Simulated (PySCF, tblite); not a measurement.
# C₃H₁₂Ge₂OSi: geometry, infrared bands and NMR shifts

Aim: predict the infrared bands and NMR shifts of C₃H₁₂Ge₂OSi (`C=[C](O[SiH3])[GeH2][CH2][GeH3]`).

Computed with tblite 0.8.0 and PySCF 2.14.0, with density-fitted response routines of our own, on a single molecule in the gas phase. Atoms count from 0, in the outputs and in this text.

### 1 Starting geometry

19 atoms, charge 0, multiplicity 1; geometry from: force field or distance geometry start.

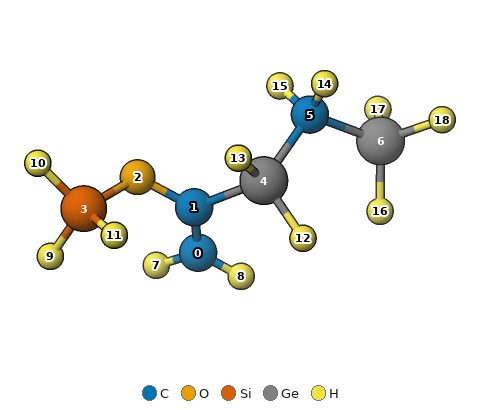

The starting geometry (carbon blue, oxygen amber, silicon orange, germanium grey, hydrogen yellow), atoms numbered.

### 2 Optimising the geometry with GFN2-xTB

Job settings and geometry (Å):

```
{"job": {"kind": "relax", "xc": "GFN2-xTB", "basis": "xTB"}, "charge": 0, "multiplicity": 1}
C      1.043700    -1.741100    -0.395800
C      1.002100    -0.437200    -0.099900
O      2.028600     0.162900     0.658600
Si     3.495000     0.695300    -0.106600
Ge    -0.435900     0.649800    -0.658600
C     -1.896300     0.801800     0.570700
Ge    -3.361600    -0.407900     0.216600
H      1.895800    -2.308100    -0.031100
H      0.264300    -2.227000    -0.969800
H      4.343700    -0.490900    -0.270800
H      4.240900     1.628400     0.734700
H      3.202600     1.291900    -1.396300
H     -0.859000     0.152200    -2.054500
H      0.176600     2.081100    -0.874300
H     -2.245100     1.882900     0.516100
H     -1.554100     0.618600     1.628500
H     -2.982700    -1.512300    -0.809000
H     -3.714700    -1.171500     1.542300
H     -4.653500     0.340200    -0.193000
```

Run with:

```bash
$ OMP_NUM_THREADS=1 python probes_run.py task.json out
```

The driver reads the jobs from task.json and runs them one after another.

The program printed:

```text
step      E/eV     max force
  0    -603.03630    2.044
  1    -603.30535    1.265
  2    -603.41183    1.016
  3    -603.45275    0.586
  4    -603.50241    0.696
  5    -603.53480    0.458
  6    -603.55838    0.428
  7    -603.57997    0.348
  8    -603.59279    0.256
  9    -603.60193    0.229
 10    -603.60781    0.164
 11    -603.61181    0.180
 12    -603.61563    0.156
 13    -603.61991    0.205
 14    -603.62445    0.177
 15    -603.62832    0.136
 16    -603.63085    0.116
 17    -603.63262    0.112
 18    -603.63440    0.120
 19    -603.63612    0.108
 20    -603.63770    0.109
 21    -603.63934    0.109
 22    -603.64120    0.146
 23    -603.64316    0.148
 24    -603.64501    0.115
 25    -603.64664    0.103
 26    -603.64822    0.099
 27    -603.64974    0.110
 28    -603.65092    0.106
 29    -603.65178    0.073
 30    -603.65257    0.076
 31    -603.65344    0.103
 32    -603.65422    0.085
 33    -603.65477    0.063
 34    -603.65516    0.050
 35    -603.65562    0.065
 36    -603.65619    0.086
 37    -603.65673    0.072
 38    -603.65717    0.043
 39    -603.65757    0.047
 40    -603.65805    0.054
 41    -603.65866    0.071
 42    -603.65930    0.061
 43    -603.65995    0.058
 44    -603.66073    0.078
 45    -603.66184    0.082
 46    -603.66335    0.097
 47    -603.66510    0.099
 48    -603.66683    0.101
 49    -603.66841    0.078
 50    -603.66976    0.100
 51    -603.67087    0.082
 52    -603.67176    0.069
 53    -603.67255    0.076
 54    -603.67332    0.108
 55    -603.67428    0.093
 56    -603.67537    0.055
 57    -603.67580    0.058
 58    -603.67632    0.052
 59    -603.67684    0.062
 60    -603.67743    0.054
 61    -603.67796    0.056
 62    -603.67843    0.051
 63    -603.67891    0.051
 64    -603.67952    0.065
 65    -603.68033    0.071
 66    -603.68127    0.071
 67    -603.68211    0.047
 68    -603.68273    0.057
 69    -603.68307    0.121
 70    -603.68400    0.089
 71    -603.68517    0.070
 72    -603.68714    0.086
 73    -603.68845    0.073
 74    -603.68993    0.071
 75    -603.69134    0.077
 76    -603.69293    0.118
 77    -603.69469    0.097
 78    -603.69708    0.102
 79    -603.70061    0.122
 80    -603.70178    0.103
 81    -603.70288    0.066
 82    -603.70366    0.070
 83    -603.70484    0.075
 84    -603.70637    0.106
 85    -603.70824    0.118
 86    -603.70997    0.137
 87    -603.71154    0.115
 88    -603.71311    0.082
 89    -603.71649    0.143
 90    -603.72034    0.169
 91    -603.72415    0.124
 92    -603.72628    0.105
 93    -603.72706    0.236
 94    -603.73043    0.124
 95    -603.73238    0.079
 96    -603.73477    0.127
 97    -603.73668    0.131
 98    -603.73854    0.143
 99    -603.74097    0.109
100    -603.74397    0.142
101    -603.74675    0.159
102    -603.74758    0.131
103    -603.75056    0.100
104    -603.75246    0.188
105    -603.75572    0.162
106    -603.75776    0.158
107    -603.75972    0.121
108    -603.76178    0.128
109    -603.76330    0.140
110    -603.76602    0.177
111    -603.76934    0.179
112    -603.77224    0.156
113    -603.77344    0.131
114    -603.77575    0.090
115    -603.77702    0.099
116    -603.77841    0.077
117    -603.78005    0.102
118    -603.78224    0.128
119    -603.78417    0.119
120    -603.78587    0.135
121    -603.78730    0.092
122    -603.78866    0.118
123    -603.78973    0.072
124    -603.79055    0.077
125    -603.79110    0.042
126    -603.79155    0.049
127    -603.79221    0.060
128    -603.79293    0.060
129    -603.79372    0.053
130    -603.79440    0.055
131    -603.79495    0.036
132    -603.79537    0.044
133    -603.79576    0.048
134    -603.79627    0.046
135    -603.79716    0.075
136    -603.79874    0.113
137    -603.80110    0.145
138    -603.80396    0.137
139    -603.80705    0.128
140    -603.80887    0.131
141    -603.80987    0.108
142    -603.81132    0.068
143    -603.81281    0.094
144    -603.81416    0.069
145    -603.81552    0.065
146    -603.81647    0.069
147    -603.81759    0.066
148    -603.81880    0.068
149    -603.81980    0.101
150    -603.82040    0.051
151    -603.82089    0.038
152    -603.82125    0.041
153    -603.82175    0.052
154    -603.82224    0.066
155    -603.82279    0.060
156    -603.82360    0.076
157    -603.82473    0.086
158    -603.82603    0.088
159    -603.82699    0.092
160    -603.82813    0.082
161    -603.82901    0.064
162    -603.83006    0.067
163    -603.83092    0.068
164    -603.83198    0.061
165    -603.83287    0.058
166    -603.83379    0.049
167    -603.83449    0.041
168    -603.83503    0.040
169    -603.83537    0.067
170    -603.83564    0.043
171    -603.83607    0.039
172    -603.83666    0.029
173    -603.83709    0.031
174    -603.83754    0.030
175    -603.83791    0.026
176    -603.83812    0.033
177    -603.83834    0.037
178    -603.83859    0.035
179    -603.83885    0.043
180    -603.83907    0.035
181    -603.83925    0.030
182    -603.83938    0.032
183    -603.83949    0.023
184    -603.83957    0.023
185    -603.83965    0.021
186    -603.83975    0.030
187    -603.83986    0.035
188    -603.83999    0.034
189    -603.84015    0.026
190    -603.84035    0.036
191    -603.84062    0.040
192    -603.84094    0.040
193    -603.84125    0.042
194    -603.84154    0.039
195    -603.84179    0.041
196    -603.84203    0.038
197    -603.84223    0.032
198    -603.84240    0.026
199    -603.84254    0.028
200    -603.84268    0.036
201    -603.84280    0.027
202    -603.84289    0.018
203    -603.84296    0.015
204    -603.84301    0.017
205    -603.84307    0.016
206    -603.84312    0.016
207    -603.84319    0.020
208    -603.84326    0.019
209    -603.84334    0.023
210    -603.84343    0.023
211    -603.84354    0.025
212    -603.84367    0.030
213    -603.84379    0.024
214    -603.84391    0.021
215    -603.84404    0.025
216    -603.84419    0.038
217    -603.84441    0.046
218    -603.84470    0.045
219    -603.84501    0.051
220    -603.84526    0.038
221    -603.84545    0.031
222    -603.84559    0.030
223    -603.84574    0.034
224    -603.84590    0.049
225    -603.84611    0.049
226    -603.84636    0.032
227    -603.84648    0.027
228    -603.84658    0.022
229    -603.84669    0.023
230    -603.84685    0.032
231    -603.84700    0.034
232    -603.84720    0.028
233    -603.84743    0.032
234    -603.84765    0.041
235    -603.84787    0.048
236    -603.84811    0.036
237    -603.84840    0.030
238    -603.84860    0.041
239    -603.84905    0.061
240    -603.84981    0.078
241    -603.84961    0.132
242    -603.85151    0.095
243    -603.85239    0.096
244    -603.85359    0.098
245    -603.85443    0.058
246    -603.85483    0.070
247    -603.85552    0.099
248    -603.85597    0.054
249    -603.85632    0.043
250    -603.85652    0.051
251    -603.85663    0.027
252    -603.85673    0.019
253    -603.85686    0.019
254    -603.85698    0.025
255    -603.85706    0.020
256    -603.85712    0.013
257    -603.85716    0.015
258    -603.85718    0.014
259    -603.85722    0.010
```

The steps of the relaxation: (not every step is listed)

```tsv
step	energy from step 0 (eV)	largest force (eV/Å)
0	0.0000	2.0439
1	-0.2690	1.2645
2	-0.3755	1.0156
3	-0.4165	0.5858
4	-0.4661	0.6960
5	-0.4985	0.4584
6	-0.5221	0.4280
7	-0.5437	0.3481
8	-0.5565	0.2560
32	-0.6179	0.0851
56	-0.6391	0.0554
80	-0.6655	0.1033
104	-0.7162	0.1877
128	-0.7566	0.0601
152	-0.7849	0.0408
176	-0.8018	0.0326
200	-0.8064	0.0360
224	-0.8096	0.0493
248	-0.8197	0.0543
254	-0.8207	0.0251
255	-0.8208	0.0198
256	-0.8208	0.0132
257	-0.8209	0.0148
258	-0.8209	0.0136
259	-0.8209	0.0097
```

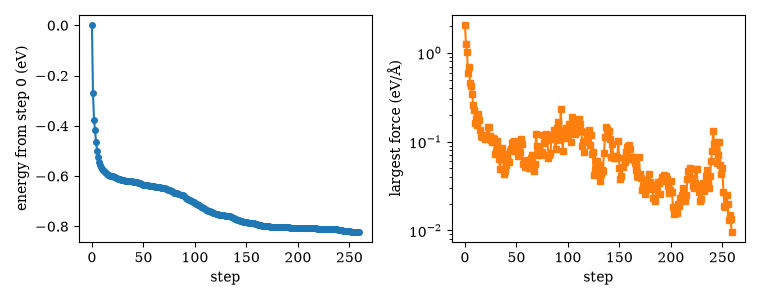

Energy and force, step by step.

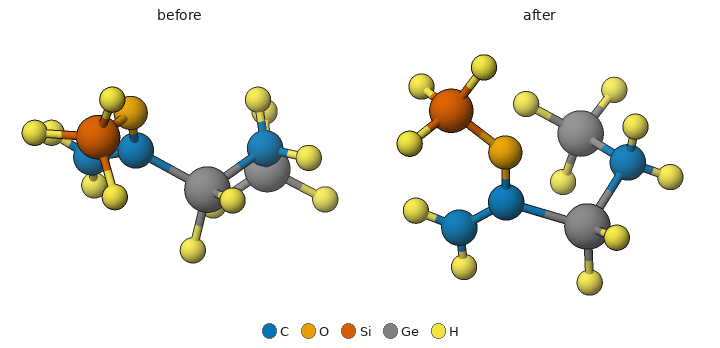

Before and after, at one scale.

Distances of close pairs at the start and the end, largest changes first:

```tsv
bond	before (Å)	after (Å)	change (Å)
O2–Si3	1.738	1.630	-0.107
C1–Ge4	1.887	1.959	+0.072
Ge6–H17	1.570	1.502	-0.069
Ge4–H13	1.572	1.510	-0.061
Ge6–H16	1.554	1.493	-0.061
Ge4–C5	1.915	1.975	+0.060
C1–O2	1.410	1.357	-0.053
Ge6–H18	1.548	1.496	-0.052
```

The final coordinates are the input of the step that follows.

### 3 Vibrational analysis with GFN2-xTB

Job settings and geometry (Å):

```
{"job": {"kind": "ir", "xc": "GFN2-xTB", "basis": "xTB"}, "charge": 0, "multiplicity": 1}
C      0.977353    -1.003053    -1.768543
C      0.726438     0.063180    -1.024839
O      1.465312     0.446373     0.047321
Si     2.790907    -0.215456     0.727825
Ge    -0.812497     1.262421    -1.204959
C     -1.865594     1.129858     0.460109
Ge    -2.112041    -0.744545     0.987469
H      1.813866    -1.657620    -1.580427
H      0.336561    -1.236215    -2.600164
H      2.496876    -1.568064     1.208003
H      3.001791     0.746101     1.799297
H      3.892023    -0.262038    -0.236119
H     -1.633340     0.881117    -2.410631
H     -0.348456     2.685848    -1.404214
H     -2.832526     1.616387     0.330841
H     -1.340850     1.658800     1.255775
H     -0.824489    -1.383660     1.390116
H     -3.048084    -0.852382     2.156570
H     -2.693054    -1.557803    -0.125727
```

The program printed:

```text
mode    cm-1     km/mol
  1      17.8      0.11
  2      32.9      0.36
  3      59.3      0.67
  4      79.5      1.74
  5     111.6      0.23
  6     123.2      0.25
  7     148.0      0.02
  8     157.6      1.66
  9     201.9      1.51
 10     305.9     12.81
 11     374.8     12.88
 12     425.6     20.69
 13     450.2     10.64
 14     456.0     17.96
 15     558.2      9.63
 16     577.8     81.08
 17     599.7     44.59
 18     606.7     52.26
 19     640.0    249.36
 20     665.4     34.39
 21     682.3    109.08
 22     714.1    372.93
 23     716.9      2.58
 24     756.1    146.13
 25     765.5     58.90
 26     786.6    444.92
 27     803.6    261.19
 28     814.8    416.34
 29     824.2     81.57
 30     844.5     95.03
 31     858.9     84.65
 32     865.0    106.43
 33     984.3      2.51
 34    1008.4     85.06
 35    1075.7     60.45
 36    1177.0    197.13
 37    1378.1      6.95
 38    1412.1      0.24
 39    1662.2     53.31
 40    1901.9    328.30
 41    1963.8    220.48
 42    1974.9    469.54
 43    2048.3    472.09
 44    2078.7    476.70
 45    2233.9    387.41
 46    2257.2    168.87
 47    2336.9    235.60
 48    2953.8     37.21
 49    2961.6     14.68
 50    3076.4     34.45
 51    3128.3     27.80
```

The strongest bands and the atoms that carry them (share of the mass-weighted mode):

```tsv
cm⁻¹	km/mol	atoms
714	372.9	H12 24 %, C5 23 %, H14 16 %, H15 16 %
787	444.9	H18 29 %, H17 27 %, H16 26 %
815	416.3	H9 26 %, H11 26 %, H13 13 %, H12 13 %
1902	328.3	H13 64 %, H12 35 %
1975	469.5	H12 63 %, H13 34 %
2048	472.1	H18 53 %, H17 36 %
2079	476.7	H16 74 %, H18 22 %
2234	387.4	H9 66 %, H11 30 %
```

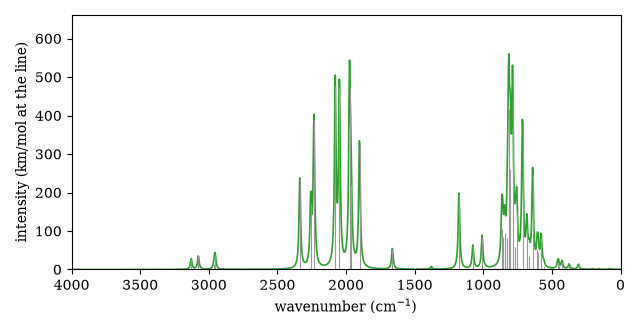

The infrared spectrum from these modes, unscaled. Lines are broadened to a width of 14 cm⁻¹ (Lorentzian).

### 4 NMR shieldings: PBE0/pcSseg-1

The job, as its differences from that of step 3:

```diff
@@ -1,2 +1,2 @@
-{"job": {"kind": "ir", "xc": "GFN2-xTB", "basis": "xTB"}, "charge": 0, "multiplicity": 1}
+{"job": {"kind": "nmr", "xc": "PBE0", "basis": "pcSseg-1"}, "charge": 0, "multiplicity": 1}
 C      0.977353    -1.003053    -1.768543
```

Level: GIAO PBE0/pcSseg-1 NMR shielding, non-relativistic, gas phase.

The program printed:

```text
coarse grid: 71632 points
cycle   1  E = -4638.7364394406  dE = -7.398e-01  |g| = 1.344e+00  |ddm| = 4.117e+00
cycle   2  E = -4638.6017031041  dE =  1.347e-01  |g| = 1.521e+00  |ddm| = 1.537e+00
cycle   3  E = -4638.8798702561  dE = -2.782e-01  |g| = 2.735e-01  |ddm| = 1.103e+00
cycle   4  E = -4638.8921045402  dE = -1.223e-02  |g| = 1.027e-01  |ddm| = 2.445e-01
cycle   5  E = -4638.8938193121  dE = -1.715e-03  |g| = 2.551e-02  |ddm| = 9.031e-02
cycle   6  E = -4638.8939795001  dE = -1.602e-04  |g| = 6.432e-03  |ddm| = 2.422e-02
cycle   7  E = -4638.8939874171  dE = -7.917e-06  |g| = 1.065e-03  |ddm| = 5.353e-03
final grid: 147304 points
cycle   8  E = -4638.8939879820  dE = -6.008e-08  |g| = 1.188e-03  |ddm| = 3.305e-03
cycle   9  E = -4638.8939877516  dE =  2.304e-07  |g| = 1.591e-03  |ddm| = 2.434e-03
cycle  10  E = -4638.8939883128  dE = -5.612e-07  |g| = 2.320e-04  |ddm| = 1.376e-03
cycle  11  E = -4638.8939883256  dE = -1.283e-08  |g| = 6.458e-05  |ddm| = 2.376e-04
cycle  12  E = -4638.8939883264  dE = -7.731e-10  |g| = 7.657e-06  |ddm| = 4.993e-05
converged SCF energy = -4638.8939883264

GIAO shielding tensors (ppm)
atom      isotropic    diamagn.    paramagn.     s11        s22        s33       span
  0 C       80.489     258.361    -177.872    -26.010    111.768    155.709    181.718
  1 C       16.503     257.439    -240.936    -90.415     36.738    103.185    193.600
  2 O      225.193     402.840    -177.647    137.112    205.118    333.350    196.238
  3 Si     393.715     881.507    -487.792    357.158    358.891    465.097    107.939
  4 Ge    1471.274    2754.519   -1283.246   1404.238   1465.083   1544.500    140.261
  5 C      200.618     255.115     -54.497    195.372    199.251    207.230     11.858
  6 Ge    1563.700    2756.834   -1193.133   1500.050   1508.893   1682.158    182.108
  7 H       26.724      32.311      -5.586     22.810     25.161     32.202      9.392
  8 H       26.850      32.151      -5.301     24.335     24.717     31.498      7.163
  9 H       26.706      30.784      -4.078     23.249     25.628     31.241      7.992
 10 H       26.935      30.219      -3.284     22.986     25.715     32.104      9.118
 11 H       26.731      29.251      -2.520     23.465     24.626     32.102      8.637
 12 H       27.595      30.035      -2.440     21.559     22.253     38.972     17.413
 13 H       27.171      28.861      -1.690     20.823     21.575     39.116     18.294
 14 H       31.674      29.732       1.942     24.982     28.472     41.569     16.587
 15 H       31.319      32.499      -1.180     25.995     28.103     39.858     13.863
 16 H       28.236      31.799      -3.563     20.367     25.151     39.189     18.822
 17 H       27.960      29.344      -1.384     20.955     22.050     40.875     19.919
 18 H       28.240      30.399      -2.158     21.328     23.893     39.500     18.172
```

Run time: 1.8 min. Hardware: 1 thread of Arm Neoverse N1, shared host; peak memory 1.1 GiB.

The references, computed at this level on geometries of the same kind, shield at (ppm): 1H TMS 31.72, 13C TMS 186.9, 29Si TMS 349.2, 17O H2O 336.1, 73Ge GeMe4 1331. Their shielding less the atom's gives the shift. The references are single molecules in the gas phase, so shifts against H2O, NH3, PH3, H3PO4 or CFCl3 are not on the usual liquid scales and can be off by tens of ppm. Atoms listed in one row are averaged.

```tsv
atoms	environment	σ (ppm)	δ (ppm)
C1	alkene carbon bearing oxygen	16.5	170.4
C0	β carbon of an enol-ether or enamine type C=C	80.5	106.4
C5	sp3 CH2 bonded to 2 Ge	200.6	-13.7
H7	hydrogen on a β carbon of an enol-ether or enamine type C=C	26.72	4.99
H9, H10, H11	hydrogen on a silicon bonded to O	26.79	4.93
H8	hydrogen on a β carbon of an enol-ether or enamine type C=C	26.85	4.87
H12, H13	hydrogen on a germanium bonded to 2 C	27.38	4.33
H16, H17, H18	hydrogen on a germanium bonded to C	28.15	3.57
H14, H15	hydrogen on an sp3 CH2 bonded to 2 Ge	31.50	0.22
O2	oxygen bonded to C, Si	225.2	110.9
Si3	silicon bonded to O, 3 H	393.7	-44.6
Ge4	germanium bonded to 2 C, 2 H	1471	-140
Ge6	germanium bonded to C, 3 H	1564	-233
```

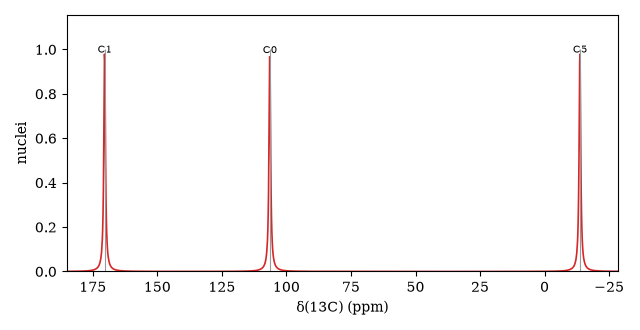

13C lines at the computed shifts, without couplings. Lines are broadened to a width of 0.74 ppm (Lorentzian).

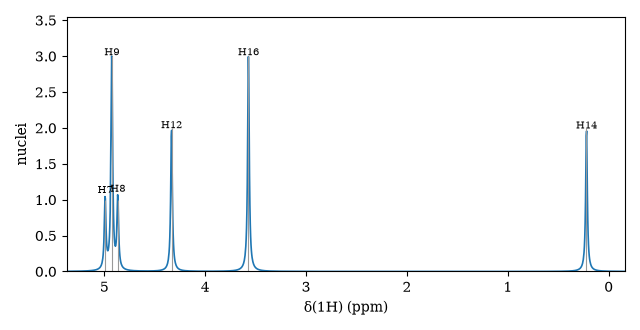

1H lines at the computed shifts, without couplings. Lines are broadened to a width of 0.02 ppm (Lorentzian).

The run also stored atomic charges by several schemes (e):

```tsv
atoms	Mulliken	IAO	Hirshfeld	ESP fit
C0	-0.17	-0.39	-0.14	-0.56
C1	-0.16	-0.02	-0.01	0.11
O2	-0.62	-0.59	-0.20	-0.29
Si3	0.67	0.86	0.39	0.55
Ge4	0.55	0.64	0.33	0.31
C5	-0.75	-0.75	-0.23	-0.44
Ge6	0.25	0.49	0.29	0.32
```

Mulliken charges:

C0 -0.17; C1 -0.16; O2 -0.62; Si3 0.67; Ge4 0.55; C5 -0.75; Ge6 0.25; H7 0.14; H8 0.13; H9 -0.10; H10 -0.10; H11 -0.10; H12 -0.01; H13 -0.01; H14 0.16; H15 0.17; H16 -0.01; H17 -0.02; H18 -0.01

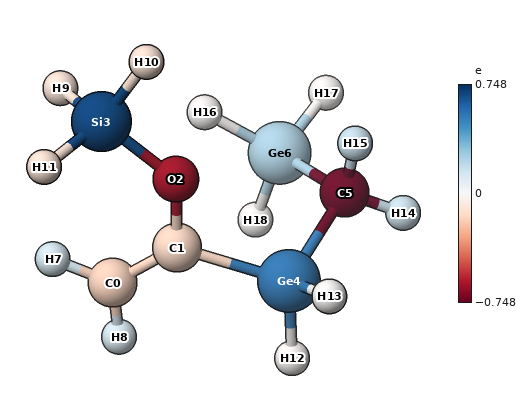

Mulliken charges, as colours on the atoms.

Mayer bond orders: C0–C1 1.87, C1–O2 0.90, O2–Si3 0.91, C1–Ge4 0.81, Ge4–C5 0.94, C5–Ge6 0.93.

### 5 Summary of results

| quantity | value |
| --- | --- |
| strongest single infrared mode (GFN2-xTB) | 2079 cm⁻¹, 477 km/mol |
| zero-point energy (GFN2-xTB) | 76.7 kcal/mol |
| 13C shifts against TMS (PBE0/pcSseg-1) | 170.4, 106.4, -13.7 ppm |
| 1H shifts against TMS (PBE0/pcSseg-1, means over atoms taken as alike) | 4.99, 4.93, 4.87, 4.33, 3.57, 0.22 ppm |
| 17O shifts against H2O (PBE0/pcSseg-1) | 110.9 ppm |
| 29Si shifts against TMS (PBE0/pcSseg-1) | -44.6 ppm |
| 73Ge shifts against GeMe4 (PBE0/pcSseg-1) | -140, -233 ppm |

**Reading.** Relaxing lowered the energy by 0.821 eV in 259 steps; the close pair that moved most is O2–Si3, from 1.738 to 1.630 Å. No mode is imaginary among the 51: a minimum at this level. The strongest single mode, at 2079 cm⁻¹, moves mainly H16. GFN2-xTB is a fitted tight-binding method: band positions and strengths are rough. Its intensities can rank the bands wrongly. The most deshielded carbon is C1 (alkene carbon bearing oxygen), at 170.4 ppm: an sp2 carbon further deshielded by the attached heteroatom. Spin-orbit coupling is left out, which matters for shieldings and couplings at and beside the heavy atoms.
